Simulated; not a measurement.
Below: the electronic bands of armchair germanene nanoribbon (N = 4, H edges).

Level of theory: DFT PBE, plane waves, PAW; relaxation at a fixed period. Run with stretch 0.97, cutoff 420 eV, 1×1×9 k-mesh, smearing width 0.05 eV. Values taken over the cell's volume include its vacuum. The program's warnings: stress SCF threshold loose.

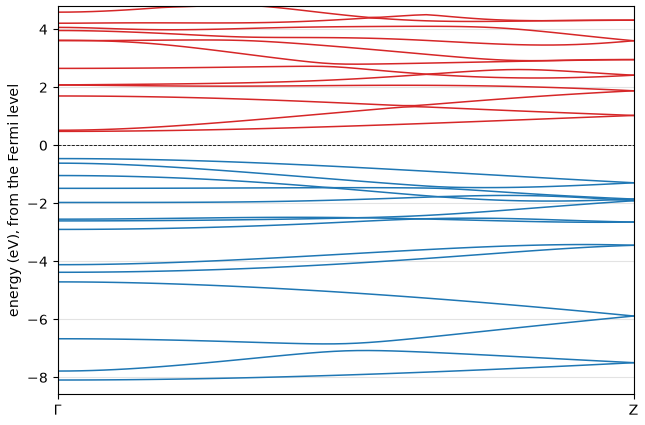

Electronic bands along the path; lines of filled and empty bands in two colours.

Read off the main features.

The 116 valence electrons fill 58 bands exactly, which allows a gap. On this path the gap is direct, 0.94 eV, with the valence top at Γ and the conduction bottom at Γ.

The electronic bands at the labelled points (eV, zero at the Fermi level):

```
point  band 55  band 56  band 57  band 58  band 59  band 60  band 61  band 62
    Γ    -1.48    -1.04    -0.62    -0.46     0.48     0.52     1.70     2.08
    Z    -1.85    -1.85    -1.29    -1.29     1.03     1.03     1.88     1.88
```

Cost of the run (relaxation of atoms and bands, PBE, Ge2H, 12 atoms, k-mesh 1×1×9, cutoff 420 eV): 6.1 s of wall time on 8 threads of AMD EPYC 9R45 (Zen 5), shared host.

[Logs are printed without paths, hosts, clocks, repeated set-up lines and the standing remarks that a program may print on its own settings, such as how far it seeks lower states.]

[Hosts, paths, dates, database ids (printed as entryN), source tags and the programs' standing remarks are cut or masked in the printed files.]
